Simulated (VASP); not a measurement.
# Interfaces in Hf/AlN/TaC, part 2 of 3

Wanted: work functions of both faces and the states inside the barrier.

VASP 6.6.1; PBE; plane waves and PAW (Hf, N, Al, Ta, C).

So far: The starting structure; Surface relaxation.

## 2. Surface relaxation (continued)

Relaxation path (22 of 44):

```
step  energy less that of the first step (eV)  largest force (eV/Å)
   1                                   0.0000                3.1639
   3                                  -1.2497                1.6738
   5                                  -1.5076                0.7462
   7                                  -1.5736                0.5875
   9                                  -1.5958                0.3711
  11                                  -1.6155                0.4060
  13                                  -1.6349                0.2346
  15                                  -1.6427                0.2298
  17                                  -1.6485                0.1663
  19                                  -1.6527                0.1622
  21                                  -1.6554                0.1129
  24                                  -1.6562                0.0445
  26                                  -1.6563                0.0413
  28                                  -1.6565                0.0332
  30                                  -1.6567                0.0470
  32                                  -1.6577                0.1108
  34                                  -1.6580                0.1146
  36                                  -1.6586                0.1131
  38                                  -1.6593                0.0637
  40                                  -1.6595                0.0465
  42                                  -1.6594                0.0976
  44                                  -1.6597                0.0285
```

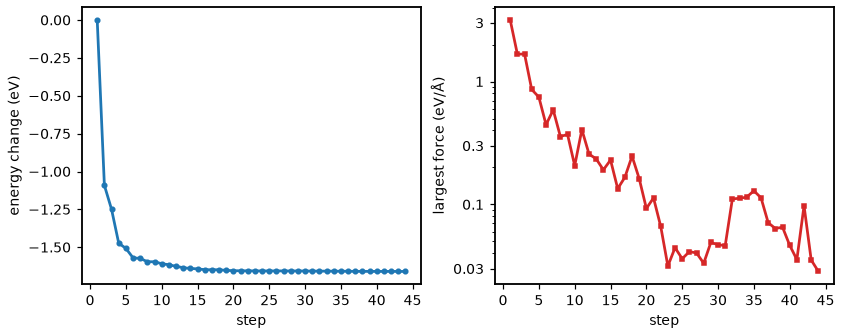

Energy and largest force along the relaxation.

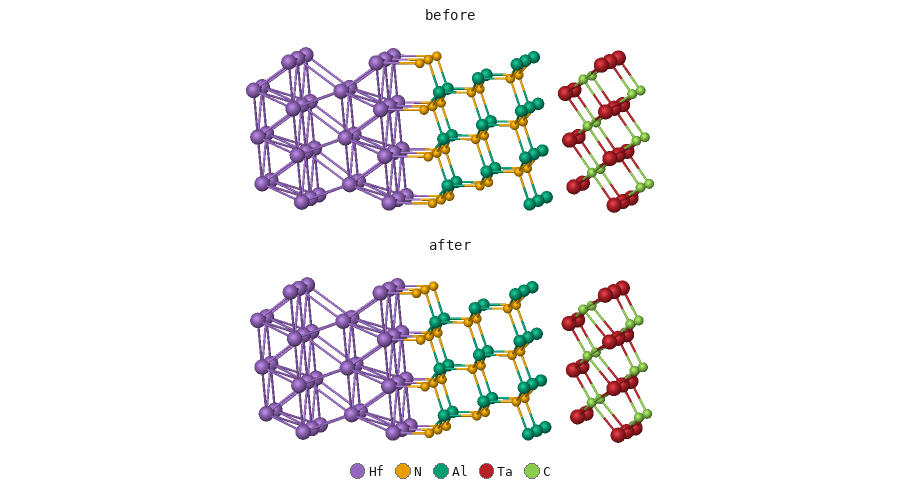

The structure before and after the relaxation, drawn at the same scale. Bonds to atoms that aren't drawn are left out.

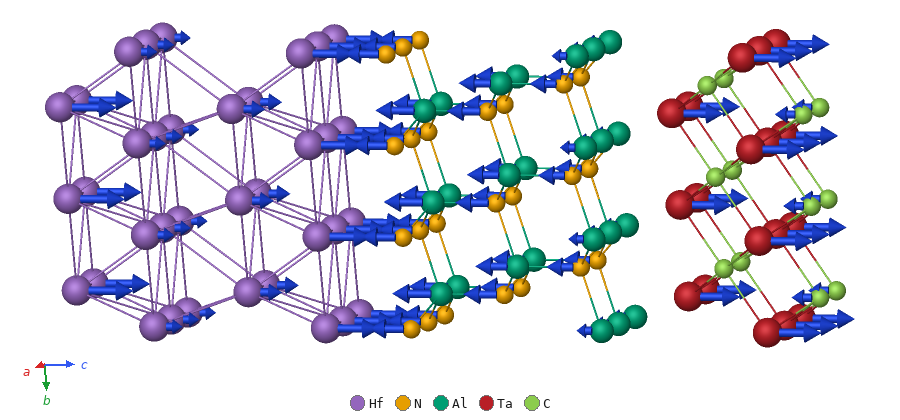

Displacements in the relaxation, exaggerated; the longest in the cell stands for 0.24 Å. Bonds to atoms that aren't drawn are left out. 2×3×1 cells are drawn. Some periodic images of atoms are drawn too.

The atoms that moved most (Å):

| atom | dx | dy | dz | length |
| --- | --- | --- | --- | --- |
| Hf1 | 0.000 | 0.000 | 0.243 | 0.243 |
| Ta12 | 0.000 | 0.000 | 0.230 | 0.230 |
| Hf4 | 0.000 | 0.000 | 0.228 | 0.228 |
| Ta11 | 0.000 | 0.000 | 0.217 | 0.217 |
| Al8 | 0.000 | 0.000 | -0.214 | 0.214 |
| N5 | 0.000 | 0.000 | -0.192 | 0.192 |
| N6 | 0.000 | 0.000 | -0.183 | 0.183 |
| Al9 | 0.000 | 0.000 | -0.176 | 0.176 |

The relaxed structure:

```xyz
14
Lattice="3.2000 0.0000 0.0000 -1.6000 2.7713 0.0000 0.0000 0.0000 37.8515" Properties=species:S:1:pos:R:3
Hf    0.0000    1.8475    8.2427
Hf    0.0000    0.0000   10.6127
Hf    0.0000    1.8475   13.1673
Hf    0.0000    0.0000   15.8027
N     0.0000    0.0000   17.8929
N     0.0000    1.8475   20.3911
N     1.6000    0.9238   22.9172
Al    0.0000    1.8475   18.4938
Al    1.6000    0.9238   21.0210
Al    0.0000    0.0000   23.6027
Ta    0.0000    1.8475   26.2159
Ta    0.0000    0.0000   28.7971
C     1.6000    0.9238   27.2693
C     0.0000    1.8475   29.7401
```

This step gave:

```yaml
electronic_steps: 298
electrons: 58
free_energy_toten: -123.2767 eV
energy_at_zero_smearing: -123.1389 eV
fermi_energy: 1.694 eV
metallic: yes
dipole_moment: 0, 0, 0.1213 e·Å
```

The run ended after 44 ionic steps, 1.660 eV below its first step, once the forces on the free atoms met EDIFFG = -0.03.

VASP counts the dipole in electrons times Å, so a positive number points the physical dipole along −c.

## 3. Potential and states of the slab

A static run writes the electrostatic potential without exchange and correlation (LVHAR), which is flat in the vacuum and gives the level to count from. The dipole correction cancels the field that unlike faces would set up across the vacuum.

Input file INCAR:

```
SYSTEM = Hf4Ta2Al3C2N3
PREC = Normal
ENCUT = 400
EDIFF = 1E-06
NELM = 120
ISMEAR = -1
SIGMA = 0.1
LREAL = Auto
ALGO = Fast
GGA = PE
NBANDS = 61
LASPH = .TRUE.
LORBIT = 11
LWAVE = .FALSE.
LCHARG = .TRUE.
IDIPOL = 3
LDIPOL = .TRUE.
DIPOL = 0.5 0.5 0.536
LVHAR = .TRUE.
LVACPOTAV = .TRUE.
LELF = .TRUE.
NEDOS = 1500
```

Input file POSCAR:

```
Hf4Ta2Al3C2N3
1.0
    3.2000000000      0.0000000000      0.0000000000
   -1.6000000000      2.7712812921      0.0000000000
    0.0000000000      0.0000000000     37.8515152041
Hf N Al Ta C
4 3 3 2 2
Direct
    0.3333333300      0.6666666700      0.2177628683
    0.0000000000      0.0000000000      0.2803783444
    0.3333333300      0.6666666700      0.3478677427
    0.0000000000      0.0000000000      0.4174918362
    0.0000000000      0.0000000000      0.4727129545
    0.3333333300      0.6666666700      0.5387138679
    0.6666666700      0.3333333300      0.6054492769
    0.3333333300      0.6666666700      0.4885870337
    0.6666666700      0.3333333300      0.5553548224
    0.0000000000      0.0000000000      0.6235589744
    0.3333333300      0.6666666700      0.6925995696
    0.0000000000      0.0000000000      0.7607923271
    0.6666666700      0.3333333300      0.7204292108
    0.3333333300      0.6666666700      0.7857048812
```

Input file KPOINTS:

```
Automatic mesh
0
Gamma
9 9 1
0 0 0
```

PAW data sets: Hf, N, Al, Ta and C (PBE family, release 64).

The run is started by

```bash
$ mpirun -np 4 vasp_std
```

The log of the run:

```text
[banner, memory and clock lines left out]
running    4 mpi-ranks, on    1 nodes
 distrk:  each k-point on    4 cores,    1 groups
 distr:  one band on    1 cores,    4 groups

 POSCAR found type information on POSCAR HfN AlTaC
 POSCAR found :  5 types and      14 ions
 LDA part: xc-table for (Slater+PW92), standard interpolation
|                                                                             |
|           W    W    AA    RRRRR   N    N  II  N    N   GGGG   !!!           |
|           W    W   A  A   R    R  NN   N  II  NN   N  G    G  !!!           |
|           W    W  A    A  R    R  N N  N  II  N N  N  G       !!!           |
|           W WW W  AAAAAA  RRRRR   N  N N  II  N  N N  G  GGG   !            |
|           WW  WW  A    A  R   R   N   NN  II  N   NN  G    G                |
|           W    W  A    A  R    R  N    N  II  N    N   GGGG   !!!           |
|                                                                             |
|     The number of bands has been changed from the values supplied in        |
|     The orbitals not found in the WAVECAR file will be initialized with     |
|     random numbers, which is usually adequate. For correlated               |
|     calculations, however, you should redo the groundstate calculation.     |
|     I found NBANDS = 61. Now, NBANDS = 64.                                  |
|                                                                             |

 POSCAR, INCAR and KPOINTS ok, starting setup
 FFT: planning ... GRIDC
 FFT: planning ... GRID_SOFT
 FFT: planning ... GRID
 WAVECAR not read
 entering main loop
       N       E                     dE             d eps       ncg     rms          rms(c)
DAV:   1     0.171158070485E+03    0.17116E+03   -0.18842E+04  1544   0.598E+02
DAV:   2    -0.110177730124E+03   -0.28134E+03   -0.25916E+03  2040   0.147E+02
DAV:   3    -0.140084129774E+03   -0.29906E+02   -0.29106E+02  2000   0.464E+01
DAV:   4    -0.141040718981E+03   -0.95659E+00   -0.95227E+00  2104   0.909E+00
DAV:   5    -0.141071239855E+03   -0.30521E-01   -0.30501E-01  2072   0.150E+00    0.400E+01
RMM:   6    -0.667741771520E+03   -0.52667E+03   -0.96122E+01  2498   0.184E+01    0.596E+01
RMM:   7    -0.684405378316E+03   -0.16664E+02   -0.74028E+01  2472   0.153E+01    0.509E+01
RMM:   8    -0.435724916959E+03    0.24868E+03   -0.87446E+01  2522   0.156E+01    0.386E+01
RMM:   9    -0.295595554818E+03    0.14013E+03   -0.32844E+01  2040   0.100E+01    0.326E+01
RMM:  10    -0.171176926290E+03    0.12442E+03   -0.94075E+00  1965   0.586E+00    0.249E+01
RMM:  11    -0.136846808658E+03    0.34330E+02   -0.23078E+00  1973   0.278E+00    0.187E+01
RMM:  12    -0.132201784368E+03    0.46450E+01   -0.24204E+00  1933   0.302E+00    0.151E+01
RMM:  13    -0.128631842052E+03    0.35699E+01   -0.88152E-01  1866   0.200E+00    0.114E+01
RMM:  14    -0.128815470274E+03   -0.18363E+00   -0.65350E-01  1828   0.174E+00    0.936E+00
RMM:  15    -0.126861492094E+03    0.19540E+01   -0.29692E-01  1891   0.117E+00    0.766E+00
RMM:  16    -0.126985269260E+03   -0.12378E+00   -0.70419E-01  2036   0.153E+00    0.661E+00
RMM:  17    -0.125267777763E+03    0.17175E+01   -0.76039E-01  2182   0.158E+00    0.484E+00
RMM:  18    -0.124829395400E+03    0.43838E+00   -0.10832E-01  1977   0.685E-01    0.378E+00
RMM:  19    -0.124188358247E+03    0.64104E+00   -0.19752E-01  2066   0.945E-01    0.347E+00
RMM:  20    -0.123542723757E+03    0.64563E+00   -0.28574E-01  2187   0.108E+00    0.162E+00
RMM:  21    -0.123571609916E+03   -0.28886E-01   -0.35833E-02  2004   0.448E-01    0.206E+00
RMM:  22    -0.123380538460E+03    0.19107E+00   -0.91876E-02  2161   0.550E-01    0.128E+00
RMM:  23    -0.123301430515E+03    0.79108E-01   -0.13223E-02  1949   0.264E-01    0.649E-01
RMM:  24    -0.123289273190E+03    0.12157E-01   -0.10218E-02  1933   0.209E-01    0.464E-01
RMM:  25    -0.123281543497E+03    0.77297E-02   -0.71459E-03  1953   0.170E-01    0.327E-01
RMM:  26    -0.123282600567E+03   -0.10571E-02   -0.32640E-03  2015   0.119E-01    0.336E-01
RMM:  27    -0.123276663105E+03    0.59375E-02   -0.23867E-03  1953   0.988E-02    0.989E-02
RMM:  28    -0.123276887541E+03   -0.22444E-03   -0.43805E-04  2022   0.487E-02    0.131E-01
RMM:  29    -0.123277666164E+03   -0.77862E-03   -0.55189E-04  1940   0.496E-02    0.171E-01
RMM:  30    -0.123276642951E+03    0.10232E-02   -0.26236E-04  1982   0.326E-02    0.858E-02
RMM:  31    -0.123276564304E+03    0.78647E-04   -0.24615E-04  2026   0.280E-02    0.600E-02
RMM:  32    -0.123276525079E+03    0.39225E-04   -0.54839E-05  2000   0.148E-02    0.481E-02
RMM:  33    -0.123276579251E+03   -0.54172E-04   -0.37670E-05  1972   0.108E-02    0.405E-02
RMM:  34    -0.123276578106E+03    0.11457E-05   -0.40486E-05  2036   0.111E-02    0.260E-02
RMM:  35    -0.123276652354E+03   -0.74249E-04   -0.18026E-05  1964   0.783E-03    0.187E-02
RMM:  36    -0.123276702216E+03   -0.49861E-04   -0.13774E-05  1975   0.661E-03    0.788E-03
RMM:  37    -0.123276728786E+03   -0.26570E-04   -0.56225E-06  1899   0.449E-03    0.521E-03
RMM:  38    -0.123276739092E+03   -0.10306E-04   -0.22445E-06  1689   0.317E-03    0.471E-03
RMM:  39    -0.123276741915E+03   -0.28229E-05   -0.92872E-07  1387   0.190E-03    0.197E-03
RMM:  40    -0.123276744923E+03   -0.30083E-05   -0.46316E-07  1244   0.130E-03    0.237E-03
RMM:  41    -0.123276746881E+03   -0.19585E-05   -0.19908E-07  1218   0.986E-04    0.212E-03
RMM:  42    -0.123276748081E+03   -0.11991E-05   -0.13829E-07  1049   0.644E-04    0.141E-03
RMM:  43    -0.123276748577E+03   -0.49609E-06   -0.33786E-08   860   0.477E-04
|                                                                             |
|           W    W    AA    RRRRR   N    N  II  N    N   GGGG   !!!           |
|           W    W   A  A   R    R  NN   N  II  NN   N  G    G  !!!           |
|           W    W  A    A  R    R  N N  N  II  N N  N  G       !!!           |
|           W WW W  AAAAAA  RRRRR   N  N N  II  N  N N  G  GGG   !            |
|           WW  WW  A    A  R   R   N   NN  II  N   NN  G    G                |
|           W    W  A    A  R    R  N    N  II  N    N   GGGG   !!!           |
|                                                                             |
|     Did not find any points to average over, which means that no vacuum     |
|     field-free region was found. Please increase the size of  your cell     |
|     in the dimension of the dipole correction to obtain accurate            |
|     workfunction values.                                                    |
|                                                                             |

   1 F= -.12327675E+03 E0= -.12313896E+03  d E =-.275578E+00
```

It took 36 s on 4 MPI ranks of Intel Xeon 6975P-C (Granite Rapids), shared host; peak memory 0.68 GiB; 2.3 min of CPU time.

OUTCAR, selected parts (step 3):

```text
The static configuration has the point symmetry C_3v.

 Found     12 irreducible k-points:

   k-points           NKPTS =     12   k-points in BZ     NKDIM =     12   number of bands    NBANDS=     64

   NELECT =      58.0000    total number of electrons

 dipolmoment           0.000000      0.000000      0.121009 electrons x Angstroem

 E-fermi :   1.6945

 k-point     1 :       0.0000    0.0000    0.0000
  band No.  band energies     occupation
    ...
     23      -0.2189      2.00000
     24      -0.2187      2.00000
     25       0.2618      2.00000
     26       1.4793      1.79164
     27       1.7764      0.61173
     28       2.3108      0.00420
     29       2.5108      0.00057
     30       2.5108      0.00057
     31       2.7547      0.00005
     32       2.7547      0.00005
    ...

 k-point     2 :       0.1111    0.0000    0.0000
  band No.  band energies     occupation
    ...
     22      -0.5048      2.00000
     23      -0.2929      2.00000
     24      -0.0961      2.00000
     25       0.4994      1.99999
     26       1.3093      1.95840
     27       1.8053      0.49625
     28       1.8854      0.25812
     29       2.2155      0.01086
     30       2.3717      0.00229
     31       2.4072      0.00160
    ...

  Total       -8.1650885     -8.1650885     -2.0685321      0.0000000      0.0000000      0.0000000
  in kB      -38.9724420    -38.9724420     -9.8732239      0.0000000      0.0000000      0.0000000
  external PRESSURE =     -29.2727026 kB  Pullay stress =       0.0000000 kB

 POSITION                                       TOTAL-FORCE (eV/Angst)
 -----------------------------------------------------------------------------------
     -0.00000      1.84752      8.24265         0.000000     -0.000000      0.012155
      0.00000      0.00000     10.61275         0.000000     -0.000000      0.001365
     -0.00000      1.84752     13.16732         0.000000     -0.000000      0.017674
      0.00000      0.00000     15.80270        -0.000000     -0.000000      0.013497
      0.00000      0.00000     17.89290         0.000000     -0.000000      0.004646
     -0.00000      1.84752     20.39114         0.000000     -0.000000      0.004246
      1.60000      0.92376     22.91717         0.000000      0.000000      0.020496
     -0.00000      1.84752     18.49376        -0.000000     -0.000000     -0.017825
      1.60000      0.92376     21.02102        -0.000000     -0.000000     -0.009272
      0.00000      0.00000     23.60265         0.000000     -0.000000     -0.031376
     -0.00000      1.84752     26.21594         0.000000     -0.000000     -0.004252
      0.00000      0.00000     28.79714         0.000000     -0.000000      0.001595
      1.60000      0.92376     27.26934        -0.000000      0.000000     -0.008800
     -0.00000      1.84752     29.74012         0.000000     -0.000000     -0.004149
 -----------------------------------------------------------------------------------
    total drift:                                0.000162      0.000186      0.055322

  FREE ENERGIE OF THE ION-ELECTRON SYSTEM (eV)
  ---------------------------------------------------
  free  energy   TOTEN  =      -123.2767485766 eV

  energy  without entropy=     -123.0011710300  energy(sigma->0) =     -123.13895980

 vacuum level on the upper side and lower side of the slab         8.472         5.992

 total charge
# of ion       s       p       d       tot
------------------------------------------
    1        0.648   0.368   1.940   2.956
    2        0.623   0.492   2.035   3.150
    3        0.610   0.474   1.929   3.012
    4        0.606   0.509   2.065   3.180
    5        1.250   2.512   0.000   3.762
    6        1.235   2.530   0.000   3.765
    7        1.245   2.502   0.000   3.747
    8        0.357   0.411   0.000   0.767
    9        0.363   0.408   0.000   0.771
   10        0.361   0.373   0.000   0.734
   11        0.619   0.805   3.383   4.808
   12        0.657   0.941   3.545   5.143
   13        0.881   1.542   0.000   2.423
   14        0.931   1.448   0.000   2.379
--------------------------------------------------
tot         10.384  15.315  14.898  40.597

[... 6 parts as in an earlier step ...]

[... 6 further parts left out ...]
```

Numbers from this step:

| Item | Value |
| --- | --- |
| electronic steps | 43 |
| energy at zero smearing | -123.1390 eV |
| DOS at the Fermi level | 8.607 states/eV/cell |
| dipole moment | 0, 0, 0.1210 e·Å |
| vacuum levels | 8.475, 6.005 eV |
| work functions of the upper and lower face | 6.780, 4.311 eV |

(Continued in part 3 of 3.)

[Lines on the potential files, build, host, timing and source positions are cut from VASP's logs without a mark.]

[Logs are printed without paths, hosts, clocks, repeated set-up lines and the standing remarks that a program may print on its own settings, such as how far it seeks lower states.]

[Hosts, paths, dates, database ids (printed as entryN), source tags and the programs' standing remarks are cut or masked in the printed files.]

[Runs that stopped without an error message from VASP are left out.]

[In band tables of VASP the shares of atoms and orbitals are scaled to a sum of 1 inside the atoms' spheres.]
